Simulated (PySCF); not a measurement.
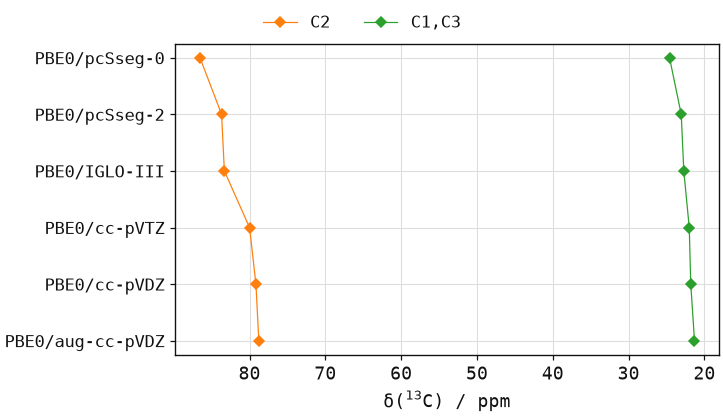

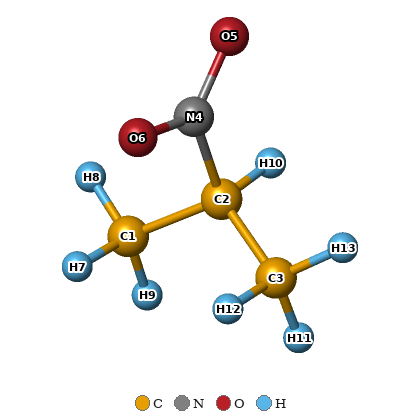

GIAO ¹³C shifts of C₃H₇NO₂, SMILES CC(C)[N+](=O)[O-] at several levels, one geometry, PySCF, at a PBE0-D3(BJ)/def2-SVP geometry (no frequency check); values of one conformer, averaged over nuclei that symmetry, rotation about single bonds or inversion at nitrogen exchange, these motions taken as fast; other conformers aren't averaged in; each against TMS at the same level.

### Which of the plotted signals depends most on the level, and by how much?

That of C2: from 78.8 ppm (PBE0/aug-cc-pVDZ) to 86.5 ppm (PBE0/pcSseg-0), a spread of 7.8 ppm. The steadiest, C1 and C3, moves by 3.3 ppm.

### Do all levels give the signals in the same order?

Yes, the order of the signals is the same at every level.

Timing: 6 timed runs behind this (inputs of 13 atoms) needed 4.9 to 41 s of wall time each (median 25 s), on one thread of Arm Neoverse V1. The hosts were shared with other jobs.
